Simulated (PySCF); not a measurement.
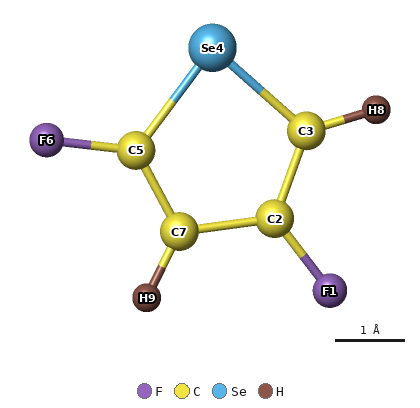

*The structure as given in the input (ball-and-stick view, seen at a tilt; atoms are numbered from 1 in the order of the input).*

Bond lengths as drawn: C–C 1.35 to 1.42 Å, C–F 1.33 to 1.34 Å, C–H 1.07 Å and C–Se 1.86 Å.

**NMR shielding calculation of C₄H₂F₂Se**

C₄H₂F₂Se, SMILES Fc1c[se]c(F)c1, computed with GIAO KT2/pcSseg-1 NMR shielding, non-relativistic, IEF-PCM dimethylsulfoxide (PySCF 2.14.0).

The geometry comes from this level: GFN2-xTB. It belongs to a series of runs on one base structure; here: solvent dimethylsulfoxide; KT2/pcSseg-1; guess atom. Figures and captions count atoms from 1; the log counts them from 0 in places.

### Output
```
final grid: 91864 points
cycle   1  E = -2768.7988426800  dE =  2.130e+00  |g| = 1.322e+00  |ddm| = 3.460e+00
cycle   2  E = -2768.0468663467  dE =  7.520e-01  |g| = 1.996e+00  |ddm| = 3.022e+00
cycle   3  E = -2769.2254480078  dE = -1.179e+00  |g| = 3.756e-01  |ddm| = 2.329e+00
cycle   4  E = -2769.2414451706  dE = -1.600e-02  |g| = 2.075e-01  |ddm| = 5.268e-01
cycle   5  E = -2769.2491587882  dE = -7.714e-03  |g| = 8.776e-02  |ddm| = 2.389e-01
cycle   6  E = -2769.2506851041  dE = -1.526e-03  |g| = 2.051e-02  |ddm| = 9.110e-02
cycle   7  E = -2769.2507869163  dE = -1.018e-04  |g| = 6.942e-03  |ddm| = 2.271e-02
cycle   8  E = -2769.2507989733  dE = -1.206e-05  |g| = 1.736e-03  |ddm| = 7.399e-03
cycle   9  E = -2769.2507996606  dE = -6.873e-07  |g| = 6.922e-04  |ddm| = 1.929e-03
cycle  10  E = -2769.2507997621  dE = -1.015e-07  |g| = 1.457e-04  |ddm| = 6.731e-04
cycle  11  E = -2769.2507997647  dE = -2.522e-09  |g| = 9.489e-05  |ddm| = 2.047e-04
cycle  12  E = -2769.2507997667  dE = -2.076e-09  |g| = 9.459e-06  |ddm| = 8.731e-05
cycle  13  E = -2769.2507997668  dE = -3.092e-11  |g| = 3.833e-06  |ddm| = 1.180e-05
converged SCF energy = -2769.2507997668

GIAO shielding tensors (ppm)
atom      isotropic    diamagn.    paramagn.     s11        s22        s33       span
  0 F      282.086     474.385    -192.299    167.969    316.268    362.020    194.051
  1 C       32.759     249.211    -216.452    -25.977     58.864     65.390     91.367
  2 C       88.965     259.168    -170.203     25.527    103.330    138.038    112.512
  3 Se    1342.608    3001.109   -1658.500   1046.622   1455.758   1525.445    478.823
  4 C       10.056     253.218    -243.162    -46.793     23.522     53.439    100.232
  5 F      271.543     471.831    -200.287    175.221    264.727    374.682    199.461
  6 C       86.990     256.998    -170.008     27.522     84.358    149.088    121.566
  7 H       25.230      29.857      -4.627     21.288     25.114     29.287      8.000
  8 H       24.983      29.671      -4.687     21.863     24.314     28.773      6.909
```

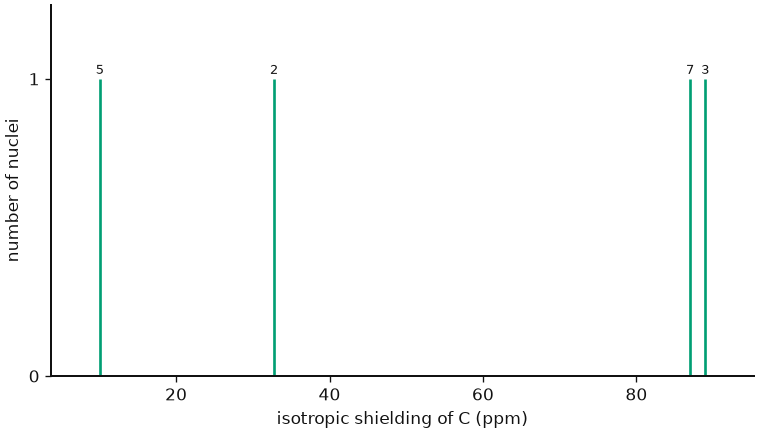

*Isotropic shieldings of the carbon nuclei in this fixed geometry, labelled by atom number; shielding grows to the right, so chemical shift grows to the left.*

The least shielded is C5 (10.1 ppm), the most shielded C3 (89.0 ppm).

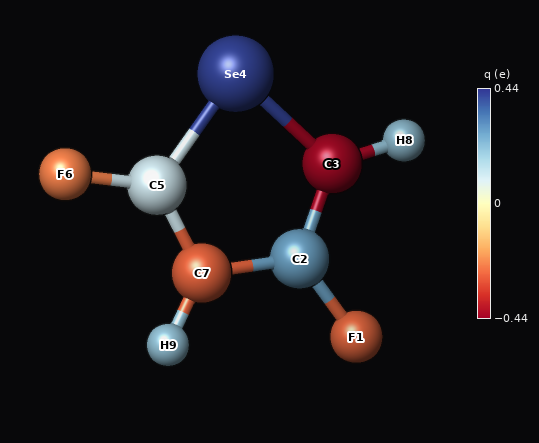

*IAO charges, as the colour of each atom (ball-and-stick view, seen at a tilt; atoms are numbered from 1 in the order of the input).*

By element: F −0.26 to −0.23, C −0.42 to +0.26, Se +0.41 and H +0.20 e.

This output came from the following input.

### Input file
```
{"job": {"kind": "nmr", "xc": "KT2", "basis": "pcSseg-1", "solvent": "dimethylsulfoxide", "pop": true, "scf": {"guess": "atom"}}, "charge": 0, "multiplicity": 1}
F     -1.680207    -1.518578    -0.210545
C     -0.795786    -0.520091    -0.085324
C     -1.178448     0.778338     0.000229
Se     0.286073     1.905088     0.163901
C      1.315359     0.352583     0.091385
F      2.642153     0.428272     0.165589
C      0.596989    -0.787133    -0.036501
H     -2.188054     1.142553    -0.019896
H      1.015483    -1.775037    -0.094019
```

The first line tells a small driver script what to run in PySCF; the rest is the geometry in Å.

Run as:
```bash
OMP_NUM_THREADS=1 python <driver script> task.json out
```

### Summary

| quantity | value |
| --- | --- |
| outcome | converged |
| total energy | −2769.250800 hartree |
| HOMO | −5.73 eV |
| LUMO | −1.50 eV |
| dipole moment | 1.11 D |
| isotropic shielding, F | 271.5 to 282.1 ppm |
| isotropic shielding, C | 10.1 to 89.0 ppm |
| isotropic shielding, Se | 1342.6 ppm |
| isotropic shielding, H | 25.0 to 25.2 ppm |
| hardware | 1 CPU thread, shared host |
| wall time | 15 s |
| peak memory | 0.73 GiB |

### Remarks

Settings chosen away from the usual ones: solvent dimethylsulfoxide; KT2/pcSseg-1; guess atom. Spin–orbit coupling is left out, which matters for the heavy atoms.

Hardware used: one thread of AMD EPYC 7B13. The machine was shared with other jobs.
